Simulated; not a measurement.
# Simulated scanning tunnelling microscopy of Au(311)

Constant-current images of Au(311), simulated with PBE, 22 × 12 k-points in the plane, at a sample bias of −0.3 V and +0.3 V. Heights count from the topmost atom.

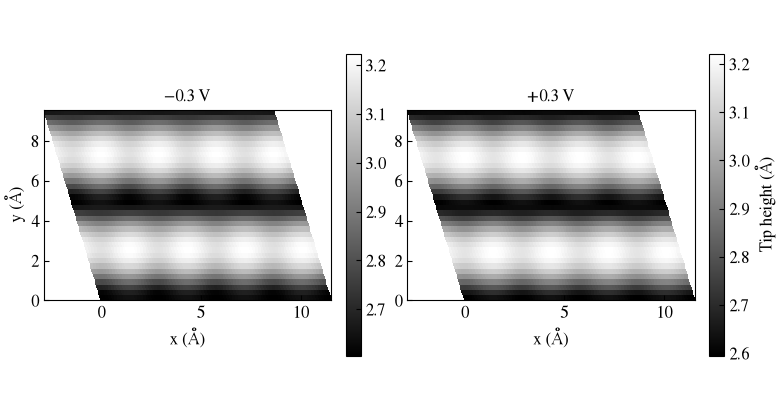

At −0.3 V, where electrons tunnel out of filled states of the sample, the tip stands highest over an Au atom of the outermost layer, and its height varies by 0.62 Å. At +0.3 V, where electrons tunnel into empty states of the sample, the tip stands highest along rows of Au atoms, and its height varies by 0.62 Å. The images rest on the density of states at the tip's centre (Tersoff–Hamann), without a real tip's shape or forces.

The run (SCF and DOS, PBE, Au, 8 atoms, k-mesh 22×12×1, cutoff 420 eV) took 3.6 min on 4 threads of Arm Neoverse V1, shared host.
